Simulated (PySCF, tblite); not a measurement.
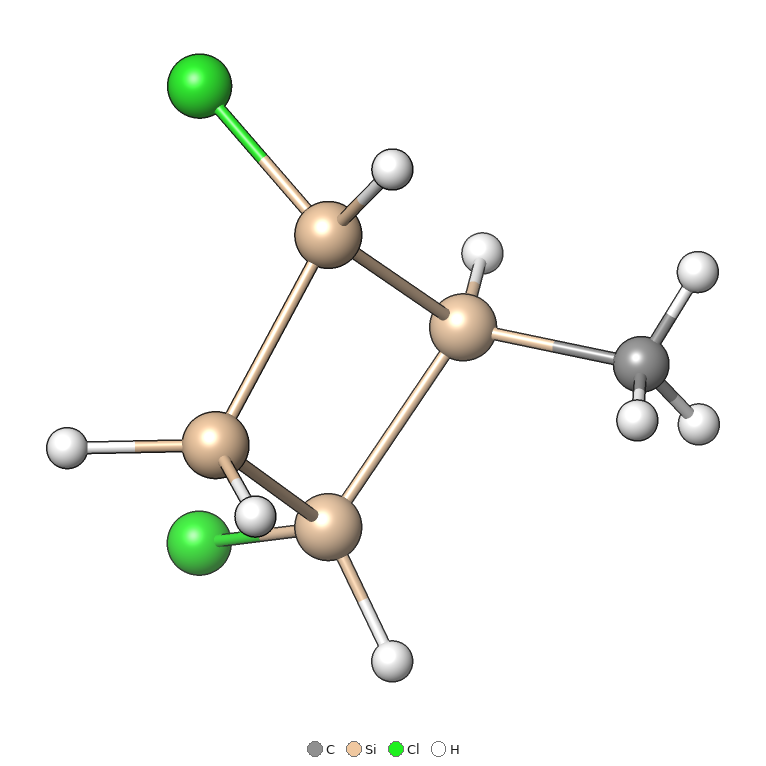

Ball-and-stick drawing of a structure.

The computed structure is the end point of a GFN2-xTB optimisation. A GFN2-xTB frequency run at this geometry shows a minimum.

Description:

It has 15 atoms: 1 carbon, 8 hydrogen, 2 chlorine and 4 silicon (CH8Cl2Si4). SMILES: `C[Si@H]1[Si@H](Cl)[SiH2][Si@@H]1Cl`. Independent rings (smallest set): 1 of 4 members. Among its groups: Si–H bond. The point group is Cs. Coordination, clear cases only: 1 C tetrahedral.

More results for the same structure follow; atom numbers are the same in all pictures, views and colours differ.

## Ring current

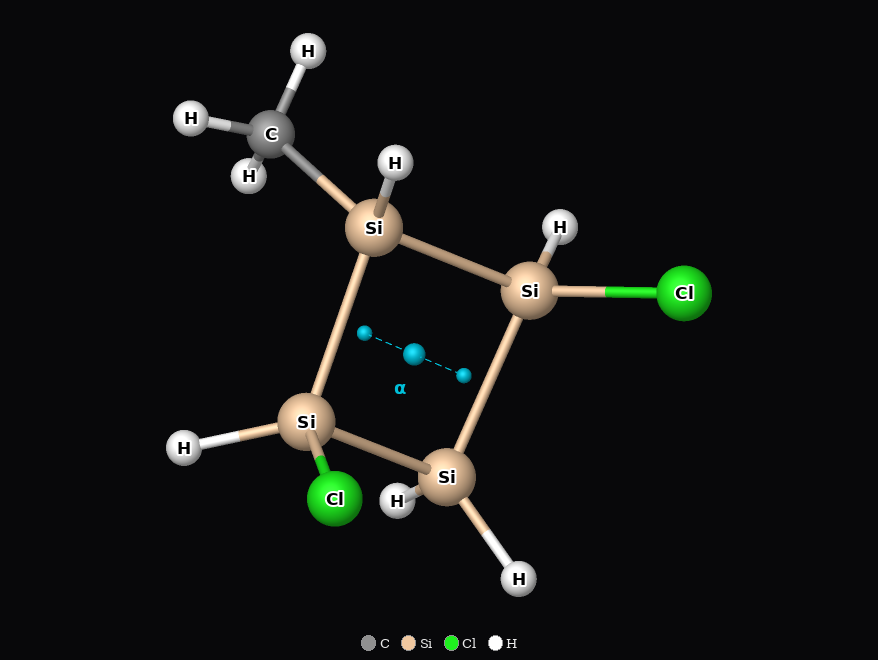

The small points mark where nucleus-independent chemical shifts (NICS) were computed: at the centre of each lettered ring and 1 Å above and below it. A GFN2-xTB frequency run at this geometry shows a minimum. Method: GIAO PBE0/pcSseg-1 NMR shielding, non-relativistic, gas phase (PySCF 2.14.0).

Give NICS(0), NICS(1) and the out-of-plane component NICS(1)zz for each ring (means of the two sides).

```json
{"ring": "α", "members": "Si4", "NICS(0)": "2.3", "NICS(1)": "−0.5", "NICS(1)zz": "4.9"}
```

Values in ppm.

## Electronic properties

A GFN2-xTB frequency run at this geometry shows a minimum. Method: PBE0/pcSseg-1, gas phase (PySCF 2.14.0).

> What is the HOMO energy (Kohn–Sham orbital)?

−7.37 eV.

> Estimate the dipole moment.

3.22 D.

> What is the LUMO energy (Kohn–Sham orbital)?

−2.18 eV.

## NMR shielding

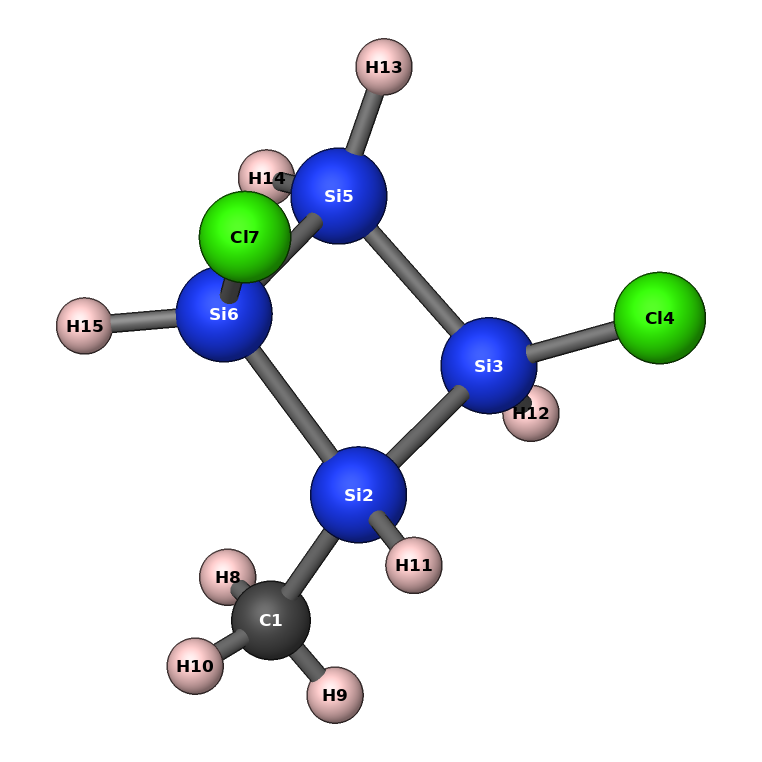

A GFN2-xTB frequency run at this geometry shows a minimum. Method: GIAO PBE0/pcSseg-1 NMR shielding, non-relativistic, gas phase (PySCF 2.14.0). Principal shieldings σ11 ≤ σ22 ≤ σ33, span Ω = σ33 − σ11, skew κ = 3(σiso − σ22)/Ω.

Give the shielding tensors of the Si atoms.

```tsv
atom	σ11	σ22	σ33	σiso	Ω	κ
Si2	324.0	371.7	424.4	373.3	100.4	0.05
Si3, Si6	272.0	357.2	397.3	342.2	125.3	−0.36
Si5	367.6	425.4	489.7	427.5	122.1	0.05
```

Shieldings and span in ppm.

## Charges

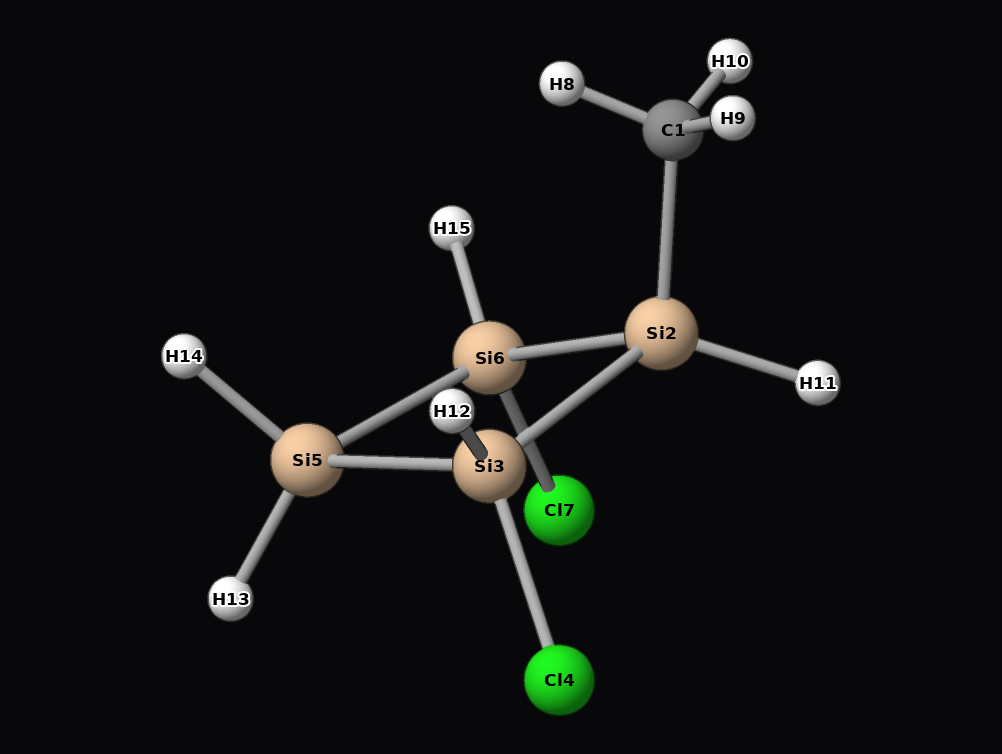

The questions are on Mulliken charges. A GFN2-xTB frequency run at this geometry shows a minimum. Level of theory: PBE0/pcSseg-1, gas phase (PySCF 2.14.0).

> Which atom carries the highest charge (most positive or least negative)?

Si3, Si6 (0.27 e).

> And the lowest?

C1 (−0.59 e).

Give the Mulliken charges atom by atom.

| atom | value (e) |
| --- | --- |
| C1 | −0.59 |
| Si2 | 0.15 |
| Si3 | 0.27 |
| Cl4 | −0.31 |
| Si5 | 0.07 |
| Si6 | 0.27 |
| Cl7 | −0.31 |
| H8 | 0.14 |
| H9 | 0.15 |
| H10 | 0.15 |
| H11 | 0.01 |
| H12 | 0.00 |
| H13 | 0.01 |
| H14 | −0.02 |
| H15 | 0.00 |

Mulliken values depend strongly on the basis set and can even reverse the polarity of a bond. The geometry is semi-empirical. Around Si such bond lengths and angles can be off by a tenth of an ångström or more and by several degrees, and values that hang on the shape move with them.

Wall time with 15 atoms in the input: PBE0/pcSseg-1 NMR shielding in PySCF, 40 s, on one thread of Arm Neoverse V2. The hosts were shared, so the times are rough.
